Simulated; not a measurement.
# Run report: Sr₃SbP₃, geometry relaxation (part 1 of 2)

System: Sr₃SbP₃ (Pm, 7 atoms in the cell).
Method: DFT, PBEsol, plane waves, PAW.

The structure was built on a prototype by a generator; it need not be a known phase. The run did not end well.

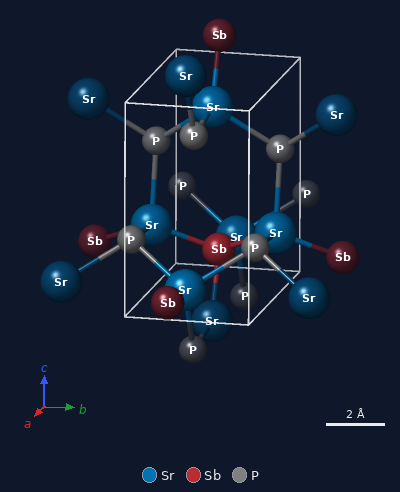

The structure as given in the input (ball-and-stick view of the cell of the calculation, seen slightly off an axis; neighbours outside the cell are drawn fainter). An atom can appear more than once, as a periodic image. Near neighbours in the periodic cell (some may lie outside the picture): Sr has 2 P at 2.89 to 2.92 Å and 2 Sb at 2.52 Å; Sr has 3 P at 2.69 to 2.85 Å and 1 Sb at 2.52 Å; Sb has 4 Sr at 2.52 Å; P has 3 Sr at 2.83 to 2.92 Å; P has 2 Sr at 2.69 to 2.70 Å.

Input file:
```yaml
crystal:
  lattice:
    - [7.29372029, 0.0, 0.0]
    - [0.0, 4.42962747, 0.0]
    - [-0.08437096, 0.0, 7.66510231]
  atoms:
    - { symbol: Sr, position: [0.47408863, 0.0, 0.29938736] }
    - { symbol: Sr, position: [0.50049095, 0.5, 0.87470843] }
    - { symbol: Sr, position: [0.02618432, 0.5, 0.15104887] }
    - { symbol: Sb, position: [0.37090249, 0.5, 0.17739717] }
    - { symbol: P, position: [0.86933168, 0.0, 0.32860365] }
    - { symbol: P, position: [0.86717339, 0.5, 0.83224823] }
    - { symbol: P, position: [0.38782754, 0.0, 0.66995428] }
kpoints:
  mp_grid: { grid: [4, 6, 4] }
hamiltonian:
  xc: pbesol
scf:
  occupations: { method: fermi_dirac, width: 0.03 }
relax:
  f_tol: 0.01
  cell: {}
  max_steps: 120
```

Launched with:
```bash
dft run input.yaml --threads 4 --pin off --max-ram 4608MiB --backend cpu --events-out ev --progress --plain --runs-dir out
```

The program's output:
```
Engine: dft, aarch64-unknown-linux-gnu
Pseudopotentials: kind: paw
Pseudopotential: Sr, paw, valence charge 10, recommended cutoff 420 eV (normal), Sr.paw
Pseudopotential: Sb, paw, valence charge 15, recommended cutoff 420 eV (normal), Sb.paw
Pseudopotential: P, paw, valence charge 5, recommended cutoff 420 eV (normal), P.paw
Functional definition: PBEsol
  exchange = pbesol_x
  correlation = pbesol_c
Crystal: 7 atoms, lattice volume = 247.648 Å³
Basis set: ecut = 420 eV, 4851 PW (Γ), exchange–correlation on 100×60×108 points (8 copies of the dense FFT grid, shifted against one another)
Bands: 37, of which v1, the nominal top of the filled ones, is band 30 counted from 1 (29 counted from 0)
Symmetry: 2 space group operations
Space group: Pm (ITA 6), of the structure as read, at distance tolerance 6.3e-5 Å
k-points: 40 of 96 (time reversal used)
Non-local potential: Sr, projectors of the file, l = 0: 3, l = 1: 2, l = 2: 2
Non-local potential: Sb, projectors of the file, l = 0: 2, l = 1: 2, l = 2: 2, l = 3: 2
Non-local potential: P, projectors of the file, l = 0: 2, l = 1: 2, l = 2: 2
PAW form: soft (Blöchl's): semilocal exchange-correlation on the pseudo side does not see the compensation charge
PAW frozen core: Sr, regenerated for the run's functional, and the local potential with it (the file was generated under x = pbe(κ = 0.804, μ = 0.2195149727645171), c = pbe(β = 0.06672455060314922))
PAW frozen core: Sb, regenerated for the run's functional, and the local potential with it (the file was generated under x = pbe(κ = 0.804, μ = 0.2195149727645171), c = pbe(β = 0.06672455060314922))
PAW frozen core: P, regenerated for the run's functional, and the local potential with it (the file was generated under x = pbe(κ = 0.804, μ = 0.2195149727645171), c = pbe(β = 0.06672455060314922))
PAW one-centre angular grid: Sr, 110 points (default); XC on 64 Gauss nodes
PAW one-centre angular grid: Sb, 590 points (default); XC on 64 Gauss nodes
PAW one-centre angular grid: P, 110 points (default); XC on 64 Gauss nodes
Initial density: superposition of atomic densities (neutral atoms: chi_scale 0, normalization atom), corrected by the library's trained network
Initial wavefunctions: pseudopotential atomic-orbital guess
Functional: x = pbesol(κ = 0.804, μ = 0.12345679012345678), c = pbesol(β = 0.046)
SCF iter   1: F=—  HF=-19095.440681 eV  |F-HF|=—  |Δ(HF+E_count)|=         —  Δρ=7.67e-3  dr2=3.27e-1  ethr=1.77e-3  ⟨swp⟩=13.8  Hψ=10240  notcnv=0
preconditioner: auto → LDOS  [metal: Δε(μ)=0.002 eV  Ē_g=5.157 eV  σ=0.030 eV  W_gap=0.01  n_scr=38 (ndim 8)  ℏωp=12.0 eV  f_vac=0.050  D(μ)=14.40/eV (n_scr^D=136)  β→1.0]
SCF iter   2: F=—  HF=-19095.399184 eV  |F-HF|=—  |Δ(HF+E_count)|=   4.15e-2  Δρ=4.83e-3  dr2=7.18e-2  ethr=5.45e-4  ⟨swp⟩=3.2  Hψ=2779  notcnv=0
SCF iter   3: F=—  HF=-19095.391525 eV  |F-HF|=—  |Δ(HF+E_count)|=   7.66e-3  Δρ=2.16e-3  dr2=3.59e-2  ethr=1.20e-4  ⟨swp⟩=2.3  Hψ=2258  notcnv=0
SCF iter   4: F=—  HF=-19095.389185 eV  |F-HF|=—  |Δ(HF+E_count)|=   2.34e-3  Δρ=1.34e-3  dr2=7.77e-3  ethr=5.98e-5  ⟨swp⟩=1.7  Hψ=1535  notcnv=0
SCF iter   5: F=—  HF=-19095.387878 eV  |F-HF|=—  |Δ(HF+E_count)|=   1.31e-3  Δρ=4.59e-4  dr2=1.25e-3  ethr=1.30e-5  ⟨swp⟩=2.0  Hψ=1868  notcnv=0
SCF iter   6: F=—  HF=-19095.387767 eV  |F-HF|=—  |Δ(HF+E_count)|=   1.11e-4  Δρ=1.98e-4  dr2=1.82e-4  ethr=2.09e-6  ⟨swp⟩=2.5  Hψ=1994  notcnv=0
SCF iter   7: F=—  HF=-19095.387747 eV  |F-HF|=—  |Δ(HF+E_count)|=   1.97e-5  Δρ=7.20e-5  dr2=2.51e-5  ethr=3.04e-7  ⟨swp⟩=2.9  Hψ=2727  notcnv=0
SCF iter   8: F=—  HF=-19095.387670 eV  |F-HF|=—  |Δ(HF+E_count)|=   7.70e-5  Δρ=3.09e-5  dr2=5.23e-6  ethr=4.18e-8  ⟨swp⟩=2.8  Hψ=2701  notcnv=0
SCF iter   9: F=—  HF=-19095.387670 eV  |F-HF|=—  |Δ(HF+E_count)|=   3.02e-7  Δρ=1.28e-5  dr2=6.71e-7  ethr=8.72e-9  ⟨swp⟩=2.7  Hψ=2633  notcnv=0
SCF iter  10: F=—  HF=-19095.387670 eV  |F-HF|=—  |Δ(HF+E_count)|=   7.19e-8  Δρ=5.22e-6  dr2=1.45e-7  ethr=1.12e-9  ⟨swp⟩=2.0  Hψ=2598  notcnv=0
SCF iter  11: F=-19095.387670 eV  HF=-19095.387670 eV  |F-HF|=1.77e-8  |Δ(HF+E_count)|=   9.63e-9  Δρ=2.27e-6  dr2=2.78e-8  ethr=1.67e-10  ⟨swp⟩=5.8  Hψ=5460  notcnv=0
SCF 1 converged in 11 iterations: F = -19095.387670 eV  dr2 = 2.78e-8
  greatest PAW one-centre occupation: 0.998 electrons in one spin orbital (limit 2), on the Sb atom at site 3 (counted from 0), in its partial waves of l = 2
relax step   1: F+E_penalty+E_count = -19095.38766996 eV  Δ(F+E_penalty+E_count) = +0.000e0 eV  max|allowed force component| = 4.694e0 eV/Å  Δτ_max = 0.0000 Å  P = +12.717 GPa  Ω = 247.648 Å³  (11 SCF iters, dr2 threshold 1.00e-7 eV, accepted)
Crystal: 7 atoms, lattice volume = 261.823 Å³
Basis set: ecut = 420 eV, 5107 PW (Γ), exchange–correlation on 100×60×108 points (8 copies of the dense FFT grid, shifted against one another)
Initial density: handed on by an earlier stage of this run
Initial wavefunctions: those handed on with the density
SCF iter   1: F=—  HF=-19099.360911 eV  |F-HF|=—  |Δ(HF+E_count)|=         —  Δρ=3.48e-2  dr2=2.10e1  ethr=3.10e-3  ⟨swp⟩=11.3  Hψ=8528  notcnv=0
preconditioner: auto → LDOS  [metal: Δε(μ)=0.015 eV  Ē_g=5.322 eV  σ=0.030 eV  W_gap=0.13  n_scr=42 (ndim 8)  ℏωp=11.7 eV  f_vac=0.047  D(μ)=10.75/eV (n_scr^D=82)  β→1.0]
SCF iter   2: F=—  HF=-19098.684511 eV  |F-HF|=—  |Δ(HF+E_count)|=   6.76e-1  Δρ=2.19e-2  dr2=3.52e0  ethr=3.10e-3  ⟨swp⟩=4.4  Hψ=3325  notcnv=0
SCF iter   3: F=—  HF=-19098.333323 eV  |F-HF|=—  |Δ(HF+E_count)|=   3.51e-1  Δρ=8.34e-3  dr2=8.60e-1  ethr=3.10e-3  ⟨swp⟩=3.8  Hψ=2588  notcnv=0
SCF iter   4: F=—  HF=-19098.269769 eV  |F-HF|=—  |Δ(HF+E_count)|=   6.36e-2  Δρ=2.41e-3  dr2=7.89e-2  ethr=1.43e-3  ⟨swp⟩=1.7  Hψ=1554  notcnv=0
SCF iter   5: F=—  HF=-19098.264778 eV  |F-HF|=—  |Δ(HF+E_count)|=   4.99e-3  Δρ=9.65e-4  dr2=6.14e-3  ethr=1.32e-4  ⟨swp⟩=3.5  Hψ=2344  notcnv=0
SCF iter   6: F=—  HF=-19098.264741 eV  |F-HF|=—  |Δ(HF+E_count)|=   3.79e-5  Δρ=6.59e-4  dr2=2.84e-3  ethr=1.02e-5  ⟨swp⟩=2.3  Hψ=2030  notcnv=0
SCF iter   7: F=—  HF=-19098.264501 eV  |F-HF|=—  |Δ(HF+E_count)|=   2.40e-4  Δρ=2.64e-4  dr2=6.74e-4  ethr=4.73e-6  ⟨swp⟩=1.4  Hψ=1496  notcnv=0
SCF iter   8: F=—  HF=-19098.264393 eV  |F-HF|=—  |Δ(HF+E_count)|=   1.08e-4  Δρ=1.14e-4  dr2=8.86e-5  ethr=1.12e-6  ⟨swp⟩=1.4  Hψ=1576  notcnv=0
SCF iter   9: F=—  HF=-19098.264386 eV  |F-HF|=—  |Δ(HF+E_count)|=   6.89e-6  Δρ=4.50e-5  dr2=8.62e-6  ethr=1.48e-7  ⟨swp⟩=2.3  Hψ=2112  notcnv=0
SCF iter  10: F=—  HF=-19098.264386 eV  |F-HF|=—  |Δ(HF+E_count)|=   1.95e-7  Δρ=1.88e-5  dr2=1.78e-6  ethr=1.44e-8  ⟨swp⟩=2.4  Hψ=2144  notcnv=0
SCF iter  11: F=-19098.264386 eV  HF=-19098.264386 eV  |F-HF|=2.11e-7  |Δ(HF+E_count)|=   1.98e-7  Δρ=7.39e-6  dr2=3.29e-7  ethr=1.17e-9  ⟨swp⟩=5.7  Hψ=5731  notcnv=0
SCF 2 converged in 11 iterations: F = -19098.264386 eV  dr2 = 3.29e-7
  greatest PAW one-centre occupation: 0.997 electrons in one spin orbital (limit 2), on the Sb atom at site 3 (counted from 0), in its partial waves of l = 2
relax step   2: F+E_penalty+E_count = -19098.26438561 eV  Δ(F+E_penalty+E_count) = -2.877e0 eV  max|allowed force component| = 2.650e0 eV/Å  Δτ_max = 0.1996 Å  P = +7.652 GPa  Ω = 261.823 Å³  energy of the carried Pulay correction = -1.133e-3 eV  (11 SCF iters, dr2 threshold 7.00e-7 eV, accepted)
[... from here on the SCF iterations and repeated set-up lines of each step are left out, up to the last step ...]
SCF 3 converged in 12 iterations: F = -19099.911419 eV  dr2 = 1.64e-7
relax step   3: F+E_penalty+E_count = -19099.91141868 eV  Δ(F+E_penalty+E_count) = -1.647e0 eV  max|allowed force component| = 1.311e0 eV/Å  Δτ_max = 0.1948 Å  P = +3.722 GPa  Ω = 278.426 Å³  energy of the carried Pulay correction = -2.382e-3 eV  (12 SCF iters, dr2 threshold 7.00e-7 eV, accepted)
SCF 4 converged in 11 iterations: F = -19100.861172 eV  dr2 = 6.90e-7
relax step   4: F+E_penalty+E_count = -19100.86117176 eV  Δ(F+E_penalty+E_count) = -9.498e-1 eV  max|allowed force component| = 7.243e-1 eV/Å  Δτ_max = 0.1943 Å  P = +0.783 GPa  Ω = 287.775 Å³  energy of the carried Pulay correction = -3.052e-3 eV  (11 SCF iters, dr2 threshold 7.00e-7 eV, accepted)
SCF 5 converged in 11 iterations: F = -19101.434289 eV  dr2 = 1.71e-7
relax step   5: F+E_penalty+E_count = -19101.43428854 eV  Δ(F+E_penalty+E_count) = -5.731e-1 eV  max|allowed force component| = 6.731e-1 eV/Å  Δτ_max = 0.1947 Å  P = -0.868 GPa  Ω = 284.759 Å³  energy of the carried Pulay correction = -2.838e-3 eV  (11 SCF iters, dr2 threshold 7.00e-7 eV, accepted)
SCF 6 converged in 9 iterations: F = -19102.100152 eV  dr2 = 2.33e-7
relax step   6: F+E_penalty+E_count = -19102.10015205 eV  Δ(F+E_penalty+E_count) = -6.659e-1 eV  max|allowed force component| = 9.343e-1 eV/Å  Δτ_max = 0.1948 Å  P = -1.977 GPa  Ω = 275.118 Å³  energy of the carried Pulay correction = -2.139e-3 eV  (9 SCF iters, dr2 threshold 7.00e-7 eV, accepted)
SCF 7 converged in 8 iterations: F = -19103.009550 eV  dr2 = 4.32e-7
relax step   7: F+E_penalty+E_count = -19103.00954974 eV  Δ(F+E_penalty+E_count) = -9.094e-1 eV  max|allowed force component| = 1.376e0 eV/Å  Δτ_max = 0.1950 Å  P = -2.865 GPa  Ω = 264.538 Å³  energy of the carried Pulay correction = -1.343e-3 eV  (8 SCF iters, dr2 threshold 7.00e-7 eV, accepted)
SCF 8 converged in 7 iterations: F = -19103.690893 eV  dr2 = 4.64e-7
relax step   8: F+E_penalty+E_count = -19103.69089338 eV  Δ(F+E_penalty+E_count) = -6.813e-1 eV  max|allowed force component| = 1.482e0 eV/Å  Δτ_max = 0.2000 Å  P = -3.902 GPa  Ω = 260.385 Å³  energy of the carried Pulay correction = -1.021e-3 eV  (7 SCF iters, dr2 threshold 7.00e-7 eV, accepted)
SCF 9 converged in 9 iterations: F = -19105.056147 eV  dr2 = 2.28e-7
relax step   9: F+E_penalty+E_count = -19105.05614749 eV  Δ(F+E_penalty+E_count) = -1.365e0 eV  max|allowed force component| = 1.868e0 eV/Å  Δτ_max = 0.1901 Å  P = -3.980 GPa  Ω = 249.458 Å³  energy of the carried Pulay correction = -1.483e-4 eV  (9 SCF iters, dr2 threshold 7.00e-7 eV, accepted)
SCF 10 converged in 8 iterations: F = -19106.442791 eV  dr2 = 7.87e-8
relax step  10: F+E_penalty+E_count = -19106.44279062 eV  Δ(F+E_penalty+E_count) = -1.387e0 eV  max|allowed force component| = 1.156e0 eV/Å  Δτ_max = 0.1955 Å  P = -2.882 GPa  Ω = 240.119 Å³  energy of the carried Pulay correction = +6.283e-4 eV  (8 SCF iters, dr2 threshold 7.00e-7 eV, accepted)
SCF 11 converged in 8 iterations: F = -19107.088359 eV  dr2 = 7.97e-8
relax step  11: F+E_penalty+E_count = -19107.08835864 eV  Δ(F+E_penalty+E_count) = -6.456e-1 eV  max|allowed force component| = 2.343e0 eV/Å  Δτ_max = 0.1986 Å  P = -0.363 GPa  Ω = 231.884 Å³  energy of the carried Pulay correction = +1.338e-3 eV  (8 SCF iters, dr2 threshold 7.00e-7 eV, accepted)
SCF 12 converged in 7 iterations: F = -19107.547451 eV  dr2 = 3.41e-7
relax step  12: F+E_penalty+E_count = -19107.54745064 eV  Δ(F+E_penalty+E_count) = -4.591e-1 eV  max|allowed force component| = 9.748e-1 eV/Å  Δτ_max = 0.1943 Å  P = -1.095 GPa  Ω = 227.844 Å³  energy of the carried Pulay correction = +1.696e-3 eV  (7 SCF iters, dr2 threshold 7.00e-7 eV, accepted)
SCF 13 converged in 7 iterations: F = -19107.912197 eV  dr2 = 5.27e-7
relax step  13: F+E_penalty+E_count = -19107.91219731 eV  Δ(F+E_penalty+E_count) = -3.647e-1 eV  max|allowed force component| = 7.676e-1 eV/Å  Δτ_max = 0.1950 Å  P = -0.220 GPa  Ω = 224.764 Å³  energy of the carried Pulay correction = +1.972e-3 eV  (7 SCF iters, dr2 threshold 7.00e-7 eV, accepted)
SCF 14 converged in 8 iterations: F = -19108.175144 eV  dr2 = 1.85e-7
relax step  14: F+E_penalty+E_count = -19108.17514392 eV  Δ(F+E_penalty+E_count) = -2.629e-1 eV  max|allowed force component| = 4.277e-1 eV/Å  Δτ_max = 0.1943 Å  P = -0.094 GPa  Ω = 223.166 Å³  energy of the carried Pulay correction = +2.117e-3 eV  (8 SCF iters, dr2 threshold 7.00e-7 eV, accepted)
SCF 15 converged in 7 iterations: F = -19108.314333 eV  dr2 = 6.95e-7
relax step  15: F+E_penalty+E_count = -19108.31433298 eV  Δ(F+E_penalty+E_count) = -1.392e-1 eV  max|allowed force component| = 2.259e-1 eV/Å  Δτ_max = 0.1964 Å  P = +0.049 GPa  Ω = 222.538 Å³  energy of the carried Pulay correction = +2.174e-3 eV  (7 SCF iters, dr2 threshold 7.00e-7 eV, accepted)
SCF 16 converged in 9 iterations: F = -19108.420725 eV  dr2 = 2.05e-7
relax step  16: F+E_penalty+E_count = -19108.42072544 eV  Δ(F+E_penalty+E_count) = -1.064e-1 eV  max|allowed force component| = 2.026e-1 eV/Å  Δτ_max = 0.2000 Å  P = +0.870 GPa  Ω = 220.772 Å³  energy of the carried Pulay correction = +2.336e-3 eV  (9 SCF iters, dr2 threshold 7.00e-7 eV, accepted)
SCF 17 converged in 7 iterations: F = -19108.474712 eV  dr2 = 4.35e-7
relax step  17: F+E_penalty+E_count = -19108.47471197 eV  Δ(F+E_penalty+E_count) = -5.399e-2 eV  max|allowed force component| = 3.838e-1 eV/Å  Δτ_max = 0.1931 Å  P = +0.288 GPa  Ω = 224.326 Å³  energy of the carried Pulay correction = +2.012e-3 eV  (7 SCF iters, dr2 threshold 7.00e-7 eV, accepted)
SCF 18 converged in 8 iterations: F = -19108.582743 eV  dr2 = 2.23e-7
relax step  18: F+E_penalty+E_count = -19108.58274289 eV  Δ(F+E_penalty+E_count) = -1.080e-1 eV  max|allowed force component| = 3.035e-1 eV/Å  Δτ_max = 0.2000 Å  P = -0.188 GPa  Ω = 223.734 Å³  energy of the carried Pulay correction = +2.065e-3 eV  (8 SCF iters, dr2 threshold 7.00e-7 eV, accepted)
SCF 19 converged in 8 iterations: F = -19108.736501 eV  dr2 = 4.33e-8
relax step  19: F+E_penalty+E_count = -19108.73650098 eV  Δ(F+E_penalty+E_count) = -1.538e-1 eV  max|allowed force component| = 4.470e-1 eV/Å  Δτ_max = 0.1950 Å  P = -0.657 GPa  Ω = 222.487 Å³  energy of the carried Pulay correction = +2.179e-3 eV  (8 SCF iters, dr2 threshold 7.00e-7 eV, accepted)
SCF 20 converged in 7 iterations: F = -19108.885774 eV  dr2 = 2.21e-7
relax step  20: F+E_penalty+E_count = -19108.88577443 eV  Δ(F+E_penalty+E_count) = -1.493e-1 eV  max|allowed force component| = 4.225e-1 eV/Å  Δτ_max = 0.1984 Å  P = -0.985 GPa  Ω = 220.979 Å³  energy of the carried Pulay correction = +2.317e-3 eV  (7 SCF iters, dr2 threshold 7.00e-7 eV, accepted)
SCF 21 converged in 8 iterations: F = -19108.957493 eV  dr2 = 2.69e-7
relax step  21: F+E_penalty+E_count = -19108.95749281 eV  Δ(F+E_penalty+E_count) = -7.172e-2 eV  max|allowed force component| = 4.388e-1 eV/Å  Δτ_max = 0.1936 Å  P = -0.545 GPa  Ω = 218.473 Å³  energy of the carried Pulay correction = +2.548e-3 eV  (8 SCF iters, dr2 threshold 7.00e-7 eV, accepted)
SCF 22 converged in 8 iterations: F = -19108.976712 eV  dr2 = 3.59e-7
relax step  22: F+E_penalty+E_count = -19108.97671185 eV  Δ(F+E_penalty+E_count) = -1.922e-2 eV  max|allowed force component| = 4.291e-1 eV/Å  Δτ_max = 0.1971 Å  P = +0.149 GPa  Ω = 217.350 Å³  energy of the carried Pulay correction = +2.653e-3 eV  (8 SCF iters, dr2 threshold 7.00e-7 eV, accepted)
SCF 23 converged in 7 iterations: F = -19108.994544 eV  dr2 = 5.51e-7
relax step  23: F+E_penalty+E_count = -19108.99454370 eV  Δ(F+E_penalty+E_count) = -1.783e-2 eV  max|allowed force component| = 5.602e-1 eV/Å  Δτ_max = 0.1991 Å  P = +0.822 GPa  Ω = 215.797 Å³  energy of the carried Pulay correction = +2.798e-3 eV  (7 SCF iters, dr2 threshold 7.00e-7 eV, accepted)
SCF 24 converged in 8 iterations: F = -19108.984702 eV  dr2 = 1.27e-7
relax step  24: F+E_penalty+E_count = -19108.98470235 eV  Δ(F+E_penalty+E_count) = +9.841e-3 eV  max|allowed force component| = 7.082e-1 eV/Å  Δτ_max = 0.1956 Å  P = -0.014 GPa  Ω = 216.033 Å³  energy of the carried Pulay correction = +2.776e-3 eV  (8 SCF iters, dr2 threshold 7.00e-7 eV, rejected (line search))
SCF 25 converged in 12 iterations: F = -19109.071220 eV  dr2 = 9.74e-12
relax step  25: F+E_penalty+E_count = -19109.07121951 eV  Δ(F+E_penalty+E_count) = -7.668e-2 eV  max|allowed force component| = 1.728e-1 eV/Å  Δτ_max = 0.0953 Å  P = +0.017 GPa  Ω = 217.995 Å³  energy of the carried Pulay correction = +2.593e-3 eV  (12 SCF iters, accepted)
SCF 26 converged in 7 iterations: F = -19109.095504 eV  dr2 = 6.00e-7
relax step  26: F+E_penalty+E_count = -19109.09550424 eV  Δ(F+E_penalty+E_count) = -2.428e-2 eV  max|allowed force component| = 1.354e-1 eV/Å  Δτ_max = 0.1000 Å  P = -0.044 GPa  Ω = 219.012 Å³  energy of the carried Pulay correction = +2.498e-3 eV  (7 SCF iters, dr2 threshold 7.00e-7 eV, accepted)
SCF 27 converged in 7 iterations: F = -19109.112544 eV  dr2 = 4.68e-7
relax step  27: F+E_penalty+E_count = -19109.11254370 eV  Δ(F+E_penalty+E_count) = -1.704e-2 eV  max|allowed force component| = 8.936e-2 eV/Å  Δτ_max = 0.1482 Å  P = +0.031 GPa  Ω = 220.058 Å³  energy of the carried Pulay correction = +2.402e-3 eV  (7 SCF iters, dr2 threshold 7.00e-7 eV, accepted)
SCF 28 converged in 6 iterations: F = -19109.116239 eV  dr2 = 3.94e-7
relax step  28: F+E_penalty+E_count = -19109.11623945 eV  Δ(F+E_penalty+E_count) = -3.696e-3 eV  max|allowed force component| = 5.909e-2 eV/Å  Δτ_max = 0.0416 Å  P = -0.086 GPa  Ω = 221.049 Å³  energy of the carried Pulay correction = +2.310e-3 eV  (6 SCF iters, dr2 threshold 4.99e-7 eV, accepted)
SCF 29 converged in 6 iterations: F = -19109.118238 eV  dr2 = 1.65e-7
relax step  29: F+E_penalty+E_count = -19109.11823770 eV  Δ(F+E_penalty+E_count) = -1.998e-3 eV  max|allowed force component| = 2.199e-2 eV/Å  Δτ_max = 0.0328 Å  P = -0.060 GPa  Ω = 220.765 Å³  energy of the carried Pulay correction = +2.336e-3 eV  (6 SCF iters, dr2 threshold 2.18e-7 eV, accepted)
SCF 30 converged in 8 iterations: F = -19109.121127 eV  dr2 = 3.37e-9
relax step  30: F+E_penalty+E_count = -19109.12112749 eV  Δ(F+E_penalty+E_count) = -2.890e-3 eV  max|allowed force component| = 5.367e-2 eV/Å  Δτ_max = 0.0693 Å  P = -0.031 GPa  Ω = 220.382 Å³  energy of the carried Pulay correction = +2.372e-3 eV  (8 SCF iters, dr2 threshold 3.02e-8 eV, accepted)
SCF 31 converged in 7 iterations: F = -19109.128590 eV  dr2 = 5.70e-8
relax step  31: F+E_penalty+E_count = -19109.12858970 eV  Δ(F+E_penalty+E_count) = -7.462e-3 eV  max|allowed force component| = 1.330e-1 eV/Å  Δτ_max = 0.0864 Å  P = -0.044 GPa  Ω = 220.185 Å³  energy of the carried Pulay correction = +2.390e-3 eV  (7 SCF iters, dr2 threshold 1.80e-7 eV, accepted)
SCF 32 converged in 8 iterations: F = -19109.174754 eV  dr2 = 5.18e-7
relax step  32: F+E_penalty+E_count = -19109.17475410 eV  Δ(F+E_penalty+E_count) = -4.616e-2 eV  max|allowed force component| = 2.903e-1 eV/Å  Δτ_max = 0.1950 Å  P = -0.255 GPa  Ω = 219.958 Å³  energy of the carried Pulay correction = +2.411e-3 eV  (8 SCF iters, dr2 threshold 7.00e-7 eV, accepted)
SCF 33 converged in 9 iterations: F = -19109.310822 eV  dr2 = 1.35e-7
relax step  33: F+E_penalty+E_count = -19109.31082229 eV  Δ(F+E_penalty+E_count) = -1.361e-1 eV  max|allowed force component| = 3.581e-1 eV/Å  Δτ_max = 0.1944 Å  P = -0.207 GPa  Ω = 218.574 Å³  energy of the carried Pulay correction = +2.539e-3 eV  (9 SCF iters, dr2 threshold 7.00e-7 eV, accepted)
SCF 34 converged in 7 iterations: F = -19109.416274 eV  dr2 = 6.34e-7
relax step  34: F+E_penalty+E_count = -19109.41627416 eV  Δ(F+E_penalty+E_count) = -1.055e-1 eV  max|allowed force component| = 4.080e-1 eV/Å  Δτ_max = 0.1957 Å  P = +0.215 GPa  Ω = 217.057 Å³  energy of the carried Pulay correction = +2.680e-3 eV  (7 SCF iters, dr2 threshold 7.00e-7 eV, accepted)
Crystal: 7 atoms, lattice volume = 214.614 Å³
Basis set: ecut = 420 eV, 4197 PW (Γ), exchange–correlation on 100×60×108 points (8 copies of the dense FFT grid, shifted against one another)
iter 1 solved again at ethr=6.06e-4 eV; its pass at ethr=3.10e-3 eV (dr2=3.64e-1 eV) is discarded
```

The PBEsol relaxation behind this (7 atoms in its input) was stopped at its time limit after 5.7 min of wall time on 4 threads of Arm Neoverse V1, with a peak memory of 0.71 GiB. The host was shared, and the program was a development build.
